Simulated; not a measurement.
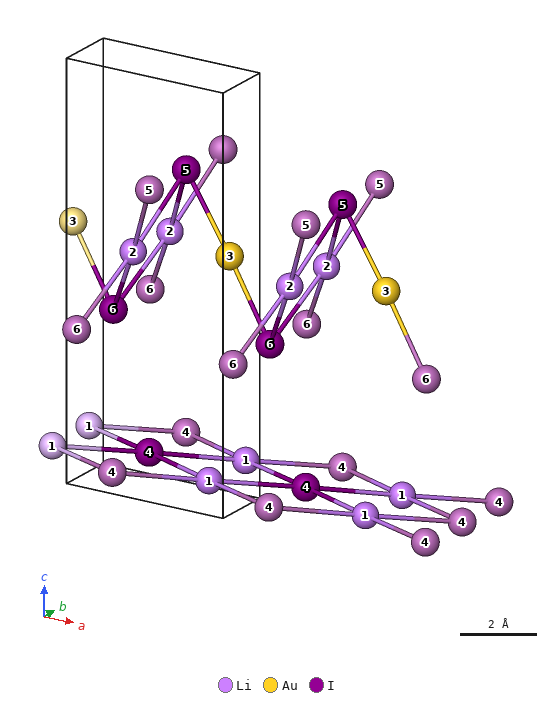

**Figure 1.** The structure as given in the input (ball-and-stick view of the cell of the calculation, repeated 2 × 1 × 1, seen slightly off an axis; neighbours outside the cell are drawn fainter; atoms are numbered from 1 in the order of the input). An atom can appear more than once, as a periodic image.

**Geometry relaxation of Li2AuI3 (part 1 of 2)**

- system: Li2AuI3 (Pm, 6 atoms in the cell)
- method: DFT, r2SCAN+rVV10, plane waves, PAW, no spin polarisation

The structure was built on a prototype by a generator; it need not be a known phase. The geometry comes from this level: PBEsol. Figures and captions count atoms from 1; the log counts them from 0 in places.

## Input file
```yaml
crystal:
  lattice:
    - [4.3268083198, 0.0, -0.4709810402]
    - [0.0, 4.0281641371, 0.0]
    - [-0.845578593, 0.0, 11.3581732061]
  atoms:
    - { symbol: Li, position: [-0.0902810595, 0.0, 0.0815532899] }
    - { symbol: Li, position: [0.4259891105, 0.0, 0.5803016804] }
    - { symbol: Au, position: [0.9244498077, 0.5, 0.5866437283] }
    - { symbol: I, position: [0.4101891194, 0.5, 0.083339148] }
    - { symbol: I, position: [0.6473918527, 0.5, 0.767429203] }
    - { symbol: I, position: [0.1820611692, 0.5, 0.4007339504] }
kpoints:
  mp_grid: { grid: [6, 6, 2] }
hamiltonian:
  xc: r2scan
  dispersion: rvv10
scf:
  occupations: { method: fermi_dirac, width: 0.03 }
relax:
  f_tol: 0.01
  cell: {}
  max_steps: 120
output:
  write_density: true
  write_potential: true
  elf: true
  volumetric_format: npy
```

Machine: 2 threads of Intel Xeon (Sapphire Rapids), 32 GiB of memory available, shared host.

Launched with:
```bash
dft run input.yaml --threads 2 --pin off --max-ram 2211MiB --backend cpu --events-out ev --progress --plain --runs-dir out
```

## The program's output
```
Engine: dft, x86_64-unknown-linux-gnu
Pseudopotentials: kind: paw
Pseudopotential: Li, paw, valence charge 3, recommended cutoff 500 eV (meta_gga), Li.paw
Pseudopotential: Au, paw, valence charge 19, recommended cutoff 500 eV (meta_gga), Au.paw
Pseudopotential: I, paw, valence charge 17, recommended cutoff 500 eV (meta_gga), I.paw
Functional definition: r2SCAN+rVV10
  parameter k0 = 0.174
  parameter k1 = 0.065
  parameter a1 = 4.9479
  exchange = r2scan_x(k0 = k0, k1 = k1, a1 = a1)
  correlation = r2scan_c + rvv10(11.95, 0.0093)
Crystal: 6 atoms, lattice volume = 196.358 Å³
Basis set: ecut = 500 eV, 4983 PW (Γ), exchange–correlation on 144×144×384 points (64 copies of the dense FFT grid, shifted against one another)
Bands: 46, of which v1, the nominal top of the filled ones, is band 38 counted from 1 (37 counted from 0)
Symmetry: 2 space group operations
Space group: Pm (ITA 6), of the structure as read, at distance tolerance 5.8e-5 Å
k-points: 32 of 72 (time reversal used)
Non-local potential: Li, projectors of the file, l = 0: 3, l = 1: 2, l = 2: 1
Non-local potential: Au, projectors of the file, l = 0: 3, l = 1: 2, l = 2: 2, l = 3: 1
Non-local potential: I, projectors of the file, l = 0: 2, l = 1: 2, l = 2: 2, l = 3: 2
PAW form: soft (Blöchl's): semilocal exchange-correlation on the pseudo side does not see the compensation charge
rVV10 density: all electrons in the spheres
PAW frozen core: Au, regenerated for the run's functional (the file was generated under x = pbe(κ = 0.804, μ = 0.2195149727645171), c = pbe(β = 0.06672455060314922))
PAW frozen core: I, regenerated for the run's functional (the file was generated under x = pbe(κ = 0.804, μ = 0.2195149727645171), c = pbe(β = 0.06672455060314922))
PAW one-centre angular grid: Li, 302 points (default); XC on 327 of its mesh's 2665 points in the sphere
PAW one-centre angular grid: Au, 590 points (default); XC on 160 Gauss nodes
PAW one-centre angular grid: I, 590 points (default); XC on 160 Gauss nodes
Initial density: superposition of atomic densities (neutral atoms: chi_scale 0, normalization atom), corrected by the library's trained network
Initial wavefunctions: pseudopotential atomic-orbital guess
Functional: x = r2scan, c = r2scan + rvv10(b = 11.95, C = 0.0093); τ floored in thin density (d = 2e-4 eV/Å³)
SCF iter   1: F=—  HF=-36152.880487 eV  |F-HF|=—  |Δ(HF+E_count)|=         —  Δρ=5.04e-3  dr2=5.87e-2  dr2_τ=2.26e-2  ethr=1.77e-3  ⟨swp⟩=8.8  Hψ=6626  notcnv=0  defer=15
preconditioner: auto → Resta (q_TF=auto, 2.329 Å⁻¹)  ε∞=3.4  [insulator: Δε(μ)=1.847 eV  Ē_g=9.887 eV  σ=0.030 eV  W_gap=1.00  n_scr=50 (ndim 8)  ℏωp=15.5 eV  f_vac=0.160  D(μ)=0.00/eV (n_scr^D=0)  ε∞_Penn≈3.4]
SCF iter   2: F=—  HF=-36152.955628 eV  |F-HF|=—  |Δ(HF+E_count)|=   7.51e-2  Δρ=1.75e-3  dr2=6.84e-3  dr2_τ=2.18e-3  ethr=7.73e-5  ⟨swp⟩=3.4  Hψ=3252  notcnv=0  defer=81
SCF iter   3: F=—  HF=-36152.957797 eV  |F-HF|=—  |Δ(HF+E_count)|=   2.17e-3  Δρ=8.21e-4  dr2=1.98e-3  dr2_τ=9.59e-5  ethr=9.00e-6  ⟨swp⟩=2.2  Hψ=1932  notcnv=0  defer=81
SCF iter   4: F=—  HF=-36152.957978 eV  |F-HF|=—  |Δ(HF+E_count)|=   1.81e-4  Δρ=1.60e-4  dr2=1.01e-4  dr2_τ=2.05e-6  ethr=2.61e-6  ⟨swp⟩=2.1  Hψ=2011  notcnv=0  defer=81
SCF iter   5: F=—  HF=-36152.957975 eV  |F-HF|=—  |Δ(HF+E_count)|=   3.33e-6  Δρ=6.24e-5  dr2=1.22e-5  dr2_τ=4.52e-7  ethr=1.33e-7  ⟨swp⟩=2.0  Hψ=1935  notcnv=0  defer=81
SCF iter   6: F=—  HF=-36152.957998 eV  |F-HF|=—  |Δ(HF+E_count)|=   2.32e-5  Δρ=1.40e-5  dr2=5.02e-7  dr2_τ=1.35e-8  ethr=1.60e-8  ⟨swp⟩=2.0  Hψ=2044  notcnv=0  defer=81
SCF iter   7: F=-36152.957998 eV  HF=-36152.957998 eV  |F-HF|=2.90e-9  |Δ(HF+E_count)|=   4.24e-7  Δρ=3.97e-6  dr2=4.40e-8  dr2_τ=1.34e-9  ethr=1.32e-10  ⟨swp⟩=10.1  Hψ=9736  notcnv=0
SCF 1 converged in 7 iterations: F = -36152.957998 eV  dr2 = 4.40e-8
  greatest PAW one-centre occupation: 1.002 electrons in one spin orbital (limit 2), on the Au atom at site 2 (counted from 0), in its partial waves of l = 0
relax step   1: F+E_penalty+E_count = -36152.95799825 eV  Δ(F+E_penalty+E_count) = +0.000e0 eV  max|allowed force component| = 1.131e-1 eV/Å  Δτ_max = 0.0000 Å  P = +0.417 GPa  Ω = 196.358 Å³  (7 SCF iters, dr2 threshold 1.00e-7 eV, accepted)
Crystal: 6 atoms, lattice volume = 200.384 Å³
Basis set: ecut = 500 eV, 5067 PW (Γ), exchange–correlation on 144×144×384 points (64 copies of the dense FFT grid, shifted against one another)
rVV10 density: all electrons in the spheres
Initial density: handed on by an earlier stage of this run
Initial wavefunctions: those handed on with the density
iter 1 solved again at ethr=1.22e-5 eV; its pass at ethr=3.10e-3 eV (dr2=9.29e-3 eV) is discarded
SCF iter   1: F=—  HF=-36152.878203 eV  |F-HF|=—  |Δ(HF+E_count)|=         —  Δρ=3.24e-3  dr2=9.32e-3  dr2_τ=1.22e-1  ethr=1.22e-5  ⟨swp⟩=3.5  Hψ=7989  notcnv=0
preconditioner: auto → Resta (q_TF=auto, 2.321 Å⁻¹)  ε∞=3.5  [insulator: Δε(μ)=1.967 eV  Ē_g=9.738 eV  σ=0.030 eV  W_gap=1.00  n_scr=50 (ndim 8)  ℏωp=15.3 eV  f_vac=0.162  D(μ)=0.00/eV (n_scr^D=0)  ε∞_Penn≈3.5]
SCF iter   2: F=—  HF=-36152.956894 eV  |F-HF|=—  |Δ(HF+E_count)|=   7.87e-2  Δρ=1.54e-3  dr2=2.78e-3  dr2_τ=1.17e-4  ethr=1.22e-5  ⟨swp⟩=3.2  Hψ=3135  notcnv=0
SCF iter   3: F=—  HF=-36152.957779 eV  |F-HF|=—  |Δ(HF+E_count)|=   8.85e-4  Δρ=4.24e-4  dr2=5.09e-4  dr2_τ=2.99e-5  ethr=3.65e-6  ⟨swp⟩=2.0  Hψ=2201  notcnv=0
SCF iter   4: F=—  HF=-36152.957907 eV  |F-HF|=—  |Δ(HF+E_count)|=   1.28e-4  Δρ=1.30e-4  dr2=7.13e-5  dr2_τ=6.16e-6  ethr=6.70e-7  ⟨swp⟩=2.0  Hψ=2004  notcnv=0
SCF iter   5: F=—  HF=-36152.957905 eV  |F-HF|=—  |Δ(HF+E_count)|=   1.89e-6  Δρ=7.07e-5  dr2=1.66e-5  dr2_τ=2.21e-6  ethr=9.39e-8  ⟨swp⟩=2.0  Hψ=2655  notcnv=0
SCF iter   6: F=—  HF=-36152.957904 eV  |F-HF|=—  |Δ(HF+E_count)|=   6.21e-7  Δρ=2.24e-5  dr2=1.86e-6  dr2_τ=8.24e-8  ethr=2.19e-8  ⟨swp⟩=2.0  Hψ=2648  notcnv=0
SCF iter   7: F=-36152.957905 eV  HF=-36152.957905 eV  |F-HF|=2.77e-8  |Δ(HF+E_count)|=   4.08e-7  Δρ=7.93e-6  dr2=1.47e-7  dr2_τ=5.25e-9  ethr=7.89e-10  ⟨swp⟩=11.3  Hψ=9505  notcnv=0
SCF 2 converged in 7 iterations: F = -36152.957905 eV  dr2 = 1.47e-7
  greatest PAW one-centre occupation: 1.003 electrons in one spin orbital (limit 2), on the Au atom at site 2 (counted from 0), in its partial waves of l = 0
relax step   2: F+E_penalty+E_count = -36152.95790475 eV  Δ(F+E_penalty+E_count) = +9.350e-5 eV  max|allowed force component| = 1.746e-1 eV/Å  Δτ_max = 0.0734 Å  P = -0.314 GPa  Ω = 200.384 Å³  energy of the carried Pulay correction = -5.785e-4 eV  (7 SCF iters, dr2 threshold 6.00e-7 eV, accepted)
Crystal: 6 atoms, lattice volume = 199.761 Å³
Basis set: ecut = 500 eV, 5065 PW (Γ), exchange–correlation on 144×144×384 points (64 copies of the dense FFT grid, shifted against one another)
rVV10 density: all electrons in the spheres
iter 1 solved again at ethr=6.54e-6 eV; its pass at ethr=3.10e-3 eV (dr2=4.97e-3 eV) is discarded
SCF iter   1: F=—  HF=-36152.927171 eV  |F-HF|=—  |Δ(HF+E_count)|=         —  Δρ=2.56e-3  dr2=4.77e-3  dr2_τ=8.30e-2  ethr=6.54e-6  ⟨swp⟩=3.1  Hψ=7538  notcnv=0
preconditioner: auto → Resta (q_TF=auto, 2.322 Å⁻¹)  ε∞=3.5  [insulator: Δε(μ)=1.900 eV  Ē_g=9.776 eV  σ=0.030 eV  W_gap=1.00  n_scr=50 (ndim 8)  ℏωp=15.3 eV  f_vac=0.163  D(μ)=0.00/eV (n_scr^D=0)  ε∞_Penn≈3.5]
SCF iter   2: F=—  HF=-36152.962187 eV  |F-HF|=—  |Δ(HF+E_count)|=   3.50e-2  Δρ=1.22e-3  dr2=1.31e-3  dr2_τ=9.75e-5  ethr=6.27e-6  ⟨swp⟩=3.1  Hψ=3085  notcnv=0
SCF iter   3: F=—  HF=-36152.962787 eV  |F-HF|=—  |Δ(HF+E_count)|=   5.99e-4  Δρ=3.51e-4  dr2=1.91e-4  dr2_τ=2.05e-5  ethr=1.72e-6  ⟨swp⟩=2.0  Hψ=2328  notcnv=0
SCF iter   4: F=—  HF=-36152.962910 eV  |F-HF|=—  |Δ(HF+E_count)|=   1.24e-4  Δρ=8.23e-5  dr2=2.61e-5  dr2_τ=1.14e-6  ethr=2.51e-7  ⟨swp⟩=2.0  Hψ=2013  notcnv=0
SCF iter   5: F=—  HF=-36152.962911 eV  |F-HF|=—  |Δ(HF+E_count)|=   1.22e-7  Δρ=3.21e-5  dr2=3.94e-6  dr2_τ=3.81e-7  ethr=3.44e-8  ⟨swp⟩=2.0  Hψ=1920  notcnv=0
SCF iter   6: F=—  HF=-36152.962911 eV  |F-HF|=—  |Δ(HF+E_count)|=   8.92e-8  Δρ=1.52e-5  dr2=7.16e-7  dr2_τ=6.91e-8  ethr=5.19e-9  ⟨swp⟩=2.0  Hψ=2655  notcnv=0
SCF iter   7: F=-36152.962911 eV  HF=-36152.962911 eV  |F-HF|=5.67e-8  |Δ(HF+E_count)|=   7.64e-8  Δρ=6.35e-6  dr2=1.19e-7  dr2_τ=9.61e-9  ethr=7.89e-10  ⟨swp⟩=11.0  Hψ=9379  notcnv=0
SCF 3 converged in 7 iterations: F = -36152.962911 eV  dr2 = 1.19e-7
relax step   3: F+E_penalty+E_count = -36152.96291061 eV  Δ(F+E_penalty+E_count) = -5.006e-3 eV  max|allowed force component| = 3.060e-2 eV/Å  Δτ_max = 0.0462 Å  P = -0.026 GPa  Ω = 199.761 Å³  energy of the carried Pulay correction = -4.896e-4 eV  (7 SCF iters, dr2 threshold 6.00e-7 eV, accepted)
Crystal: 6 atoms, lattice volume = 199.680 Å³
Basis set: ecut = 500 eV, 5061 PW (Γ), exchange–correlation on 144×144×384 points (64 copies of the dense FFT grid, shifted against one another)
rVV10 density: all electrons in the spheres
iter 1 solved again at ethr=9.62e-8 eV; its pass at ethr=3.10e-3 eV (dr2=7.31e-5 eV) is discarded
SCF iter   1: F=—  HF=-36152.962777 eV  |F-HF|=—  |Δ(HF+E_count)|=         —  Δρ=2.20e-4  dr2=7.96e-5  dr2_τ=2.32e-4  ethr=9.62e-8  ⟨swp⟩=3.0  Hψ=6935  notcnv=0
preconditioner: auto → Resta (q_TF=auto, 2.323 Å⁻¹)  ε∞=3.5  [insulator: Δε(μ)=1.905 eV  Ē_g=9.787 eV  σ=0.030 eV  W_gap=1.00  n_scr=50 (ndim 8)  ℏωp=15.3 eV  f_vac=0.163  D(μ)=0.00/eV (n_scr^D=0)  ε∞_Penn≈3.5]
SCF iter   2: F=—  HF=-36152.962965 eV  |F-HF|=—  |Δ(HF+E_count)|=   1.88e-4  Δρ=1.18e-4  dr2=1.94e-5  dr2_τ=2.15e-6  ethr=9.62e-8  ⟨swp⟩=2.0  Hψ=2631  notcnv=0
SCF iter   3: F=—  HF=-36152.962993 eV  |F-HF|=—  |Δ(HF+E_count)|=   2.86e-5  Δρ=2.54e-5  dr2=1.20e-6  dr2_τ=1.30e-7  ethr=2.55e-8  ⟨swp⟩=2.0  Hψ=2553  notcnv=0
SCF iter   4: F=—  HF=-36152.962994 eV  |F-HF|=—  |Δ(HF+E_count)|=   3.38e-7  Δρ=8.77e-6  dr2=1.68e-7  dr2_τ=2.38e-8  ethr=1.58e-9  ⟨swp⟩=2.0  Hψ=2587  notcnv=0
SCF iter   5: F=-36152.962994 eV  HF=-36152.962994 eV  |F-HF|=1.01e-8  |Δ(HF+E_count)|=   6.04e-8  Δρ=3.51e-6  dr2=3.22e-8  dr2_τ=6.20e-9  ethr=7.70e-11  ⟨swp⟩=10.1  Hψ=9077  notcnv=0
SCF 4 converged in 5 iterations: F = -36152.962994 eV  dr2 = 3.22e-8
relax step   4: F+E_penalty+E_count = -36152.96299365 eV  Δ(F+E_penalty+E_count) = -8.304e-5 eV  max|allowed force component| = 2.764e-2 eV/Å  Δτ_max = 0.0070 Å  P = -0.023 GPa  Ω = 199.680 Å³  energy of the carried Pulay correction = -4.782e-4 eV  (5 SCF iters, dr2 threshold 5.85e-8 eV, accepted)
Crystal: 6 atoms, lattice volume = 199.569 Å³
Basis set: ecut = 500 eV, 5057 PW (Γ), exchange–correlation on 144×144×384 points (64 copies of the dense FFT grid, shifted against one another)
rVV10 density: all electrons in the spheres
iter 1 solved again at ethr=2.56e-5 eV; its pass at ethr=3.10e-3 eV (dr2=1.95e-2 eV) is discarded
SCF iter   1: F=—  HF=-36152.836004 eV  |F-HF|=—  |Δ(HF+E_count)|=         —  Δρ=4.50e-3  dr2=1.87e-2  dr2_τ=2.88e-1  ethr=2.56e-5  ⟨swp⟩=3.2  Hψ=7222  notcnv=0
preconditioner: auto → Resta (q_TF=auto, 2.323 Å⁻¹)  ε∞=3.5  [insulator: Δε(μ)=1.871 eV  Ē_g=9.792 eV  σ=0.030 eV  W_gap=1.00  n_scr=50 (ndim 8)  ℏωp=15.3 eV  f_vac=0.165  D(μ)=0.00/eV (n_scr^D=0)  ε∞_Penn≈3.5]
SCF iter   2: F=—  HF=-36152.957840 eV  |F-HF|=—  |Δ(HF+E_count)|=   1.22e-1  Δρ=2.24e-3  dr2=4.50e-3  dr2_τ=5.04e-4  ethr=2.47e-5  ⟨swp⟩=3.6  Hψ=3300  notcnv=0
SCF iter   3: F=—  HF=-36152.959950 eV  |F-HF|=—  |Δ(HF+E_count)|=   2.11e-3  Δρ=7.75e-4  dr2=6.65e-4  dr2_τ=9.49e-5  ethr=5.92e-6  ⟨swp⟩=2.0  Hψ=2221  notcnv=0
SCF iter   4: F=—  HF=-36152.960479 eV  |F-HF|=—  |Δ(HF+E_count)|=   5.29e-4  Δρ=1.36e-4  dr2=5.78e-5  dr2_τ=2.14e-6  ethr=8.74e-7  ⟨swp⟩=2.0  Hψ=2477  notcnv=0
SCF iter   5: F=—  HF=-36152.960476 eV  |F-HF|=—  |Δ(HF+E_count)|=   3.00e-6  Δρ=3.50e-5  dr2=3.43e-6  dr2_τ=2.33e-7  ethr=7.61e-8  ⟨swp⟩=2.0  Hψ=2560  notcnv=0
SCF iter   6: F=—  HF=-36152.960500 eV  |F-HF|=—  |Δ(HF+E_count)|=   2.42e-5  Δρ=1.49e-5  dr2=5.94e-7  dr2_τ=2.28e-8  ethr=4.51e-9  ⟨swp⟩=2.0  Hψ=2560  notcnv=0
SCF iter   7: F=—  HF=-36152.960500 eV  |F-HF|=—  |Δ(HF+E_count)|=   2.10e-7  Δρ=5.52e-6  dr2=7.89e-8  dr2_τ=8.11e-9  ethr=7.81e-10  ⟨swp⟩=2.0  Hψ=2560  notcnv=0
SCF iter   8: F=-36152.960500 eV  HF=-36152.960500 eV  |F-HF|=5.56e-9  |Δ(HF+E_count)|=   8.24e-9  Δρ=2.53e-6  dr2=1.48e-8  dr2_τ=1.31e-9  ethr=6.28e-11  ⟨swp⟩=10.0  Hψ=8975  notcnv=0
SCF 5 converged in 8 iterations: F = -36152.960500 eV  dr2 = 1.48e-8
relax step   5: F+E_penalty+E_count = -36152.96050032 eV  Δ(F+E_penalty+E_count) = +2.493e-3 eV  max|allowed force component| = 8.084e-2 eV/Å  Δτ_max = 0.0861 Å  P = +0.119 GPa  Ω = 199.569 Å³  energy of the carried Pulay correction = -4.622e-4 eV  (8 SCF iters, dr2 threshold 4.77e-8 eV, rejected (line search))
Crystal: 6 atoms, lattice volume = 199.648 Å³
rVV10 density: all electrons in the spheres
iter 1 solved again at ethr=1.42e-5 eV; its pass at ethr=3.10e-3 eV (dr2=1.08e-2 eV) is discarded
SCF iter   1: F=—  HF=-36152.908977 eV  |F-HF|=—  |Δ(HF+E_count)|=         —  Δρ=3.26e-3  dr2=1.03e-2  dr2_τ=1.28e-1  ethr=1.42e-5  ⟨swp⟩=2.8  Hψ=6796  notcnv=0
preconditioner: auto → Resta (q_TF=auto, 2.323 Å⁻¹)  ε∞=3.4  [insulator: Δε(μ)=1.898 eV  Ē_g=9.790 eV  σ=0.030 eV  W_gap=1.00  n_scr=50 (ndim 8)  ℏωp=15.3 eV  f_vac=0.163  D(μ)=0.00/eV (n_scr^D=0)  ε∞_Penn≈3.4]
SCF iter   2: F=—  HF=-36152.962121 eV  |F-HF|=—  |Δ(HF+E_count)|=   5.31e-2  Δρ=1.64e-3  dr2=2.61e-3  dr2_τ=2.82e-4  ethr=1.36e-5  ⟨swp⟩=3.2  Hψ=3136  notcnv=0
SCF iter   3: F=—  HF=-36152.963345 eV  |F-HF|=—  |Δ(HF+E_count)|=   1.22e-3  Δρ=4.49e-4  dr2=2.54e-4  dr2_τ=4.71e-5  ethr=3.44e-6  ⟨swp⟩=2.0  Hψ=2203  notcnv=0
SCF iter   4: F=—  HF=-36152.963538 eV  |F-HF|=—  |Δ(HF+E_count)|=   1.93e-4  Δρ=1.02e-4  dr2=2.91e-5  dr2_τ=9.69e-7  ethr=3.34e-7  ⟨swp⟩=2.0  Hψ=1975  notcnv=0
SCF iter   5: F=—  HF=-36152.963547 eV  |F-HF|=—  |Δ(HF+E_count)|=   9.04e-6  Δρ=3.14e-5  dr2=2.31e-6  dr2_τ=1.59e-7  ethr=3.83e-8  ⟨swp⟩=2.0  Hψ=2559  notcnv=0
SCF iter   6: F=—  HF=-36152.963571 eV  |F-HF|=—  |Δ(HF+E_count)|=   2.40e-5  Δρ=1.11e-5  dr2=3.11e-7  dr2_τ=1.41e-8  ethr=3.05e-9  ⟨swp⟩=2.0  Hψ=2560  notcnv=0
SCF iter   7: F=—  HF=-36152.963571 eV  |F-HF|=—  |Δ(HF+E_count)|=   1.15e-7  Δρ=4.73e-6  dr2=5.68e-8  dr2_τ=7.08e-9  ethr=4.10e-10  ⟨swp⟩=2.0  Hψ=2560  notcnv=0
SCF iter   8: F=—  HF=-36152.963571 eV  |F-HF|=—  |Δ(HF+E_count)|=   8.17e-9  Δρ=1.63e-6  dr2=7.08e-9  dr2_τ=6.67e-10  ethr=7.47e-11  ⟨swp⟩=2.0  Hψ=2655  notcnv=0
SCF iter   9: F=—  HF=-36152.963571 eV  |F-HF|=—  |Δ(HF+E_count)|=  9.53e-10  Δρ=5.85e-7  dr2=6.37e-10  dr2_τ=3.52e-11  ethr=9.31e-12  ⟨swp⟩=2.0  Hψ=1952  notcnv=0
SCF iter  10: F=—  HF=-36152.963571 eV  |F-HF|=—  |Δ(HF+E_count)|=  2.26e-10  Δρ=1.84e-7  dr2=6.99e-11  dr2_τ=2.40e-12  ethr=1.00e-12  ⟨swp⟩=2.0  Hψ=2560  notcnv=0
SCF iter  11: F=-36152.963571 eV  HF=-36152.963571 eV  |F-HF|=7.28e-12  |Δ(HF+E_count)|=    0.00e0  Δρ=4.46e-8  dr2=4.90e-12  dr2_τ=9.65e-14  ethr=1.00e-12  ⟨swp⟩=7.0  Hψ=6445  notcnv=0
SCF 6 converged in 11 iterations: F = -36152.963571 eV  dr2 = 4.90e-12
relax step   6: F+E_penalty+E_count = -36152.96357129 eV  Δ(F+E_penalty+E_count) = -5.776e-4 eV  max|allowed force component| = 3.800e-3 eV/Å  Δτ_max = 0.0235 Å  P = -0.006 GPa  Ω = 199.648 Å³  energy of the carried Pulay correction = -4.736e-4 eV  (11 SCF iters, accepted)
rVV10 density: all electrons in the spheres
Initial wavefunctions: pseudopotential atomic-orbital guess (no wavefunctions were taken with the density)
iter 1 solved again at ethr=9.22e-7 eV; its pass at ethr=3.10e-3 eV (dr2=7.00e-4 eV) is discarded
SCF iter   1: F=—  HF=-36152.963925 eV  |F-HF|=—  |Δ(HF+E_count)|=         —  Δρ=7.43e-5  dr2=2.80e-7  dr2_τ=6.96e-7  ethr=9.22e-7  ⟨swp⟩=3.7  Hψ=10606  notcnv=0
eigensolver tolerance schedule: the retry pair's looser diagonalisation over-reported the residual by 2504.72 of it (diagonalisation noise at 2.92 of the residual, at the tolerance the schedule requests for it); recorded, not acted on — ethr = c·dr2/N_el stays at c = 1.0e-1
preconditioner: auto → Resta (q_TF=auto, 2.323 Å⁻¹)  ε∞=3.4  [insulator: Δε(μ)=1.896 eV  Ē_g=9.790 eV  σ=0.030 eV  W_gap=1.00  n_scr=50 (ndim 8)  ℏωp=15.3 eV  f_vac=0.163  D(μ)=0.00/eV (n_scr^D=0)  ε∞_Penn≈3.4]
SCF iter   2: F=—  HF=-36152.964068 eV  |F-HF|=—  |Δ(HF+E_count)|=   1.42e-4  Δρ=3.74e-5  dr2=6.78e-8  dr2_τ=1.76e-6  ethr=3.68e-10  ⟨swp⟩=3.0  Hψ=2807  notcnv=0
SCF iter   3: F=—  HF=-36152.964080 eV  |F-HF|=—  |Δ(HF+E_count)|=   1.19e-5  Δρ=2.26e-6  dr2=4.20e-9  dr2_τ=5.03e-9  ethr=8.93e-11  ⟨swp⟩=2.0  Hψ=2656  notcnv=0
SCF iter   4: F=—  HF=-36152.964080 eV  |F-HF|=—  |Δ(HF+E_count)|=   3.38e-8  Δρ=6.18e-7  dr2=3.93e-10  dr2_τ=1.81e-10  ethr=5.53e-12  ⟨swp⟩=2.0  Hψ=1965  notcnv=0
SCF iter   5: F=—  HF=-36152.964080 eV  |F-HF|=—  |Δ(HF+E_count)|=   1.46e-9  Δρ=1.80e-7  dr2=7.21e-11  dr2_τ=1.23e-11  ethr=1.00e-12  ⟨swp⟩=9.8  Hψ=8173  notcnv=0
SCF iter   6: F=-36152.964080 eV  HF=-36152.964080 eV  |F-HF|=7.28e-12  |Δ(HF+E_count)|=  7.28e-12  Δρ=4.30e-8  dr2=5.43e-12  dr2_τ=7.49e-13  ethr=1.00e-12  ⟨swp⟩=7.0  Hψ=6308  notcnv=0
SCF 7 converged in 6 iterations: F = -36152.964080 eV  dr2 = 5.43e-12
relax step   7: F+E_penalty+E_count = -36152.96407969 eV  Δ(F+E_penalty+E_count) = -5.084e-4 eV  max|allowed force component| = 3.792e-3 eV/Å  Δτ_max = 0.0000 Å  P = -0.004 GPa  Ω = 199.648 Å³  stress off target by 1.31e-2 GPa  SCF on the basis re-selected at this cell (its energy is not comparable with the rows above)  (6 SCF iters)
```

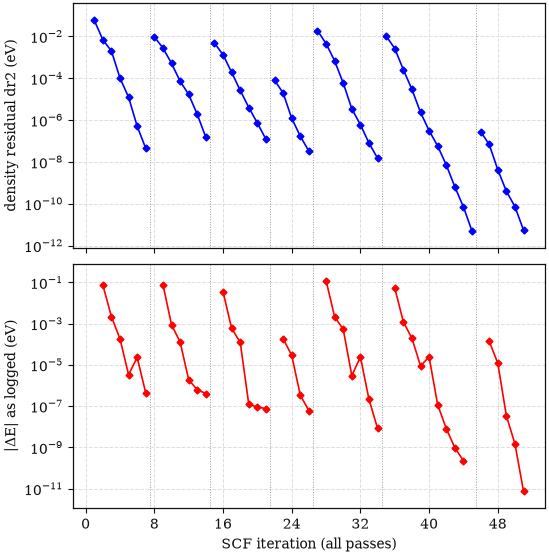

**Figure 2.** Convergence of the self-consistent field: density residual dr2 and size of the energy change against the SCF iteration. The dotted lines part the SCF passes of the relaxation: geometry steps, rejected trials and re-solves on a re-selected basis. The 7 passes take 5 to 11 iterations each, 51 in all.

Time and hardware: the r2SCAN+rVV10 relaxation behind this (6 atoms in its input) needed 4 min of wall time on 2 threads of Intel Xeon Platinum 8488C (Sapphire Rapids). The machine was shared, and the program was a development build.
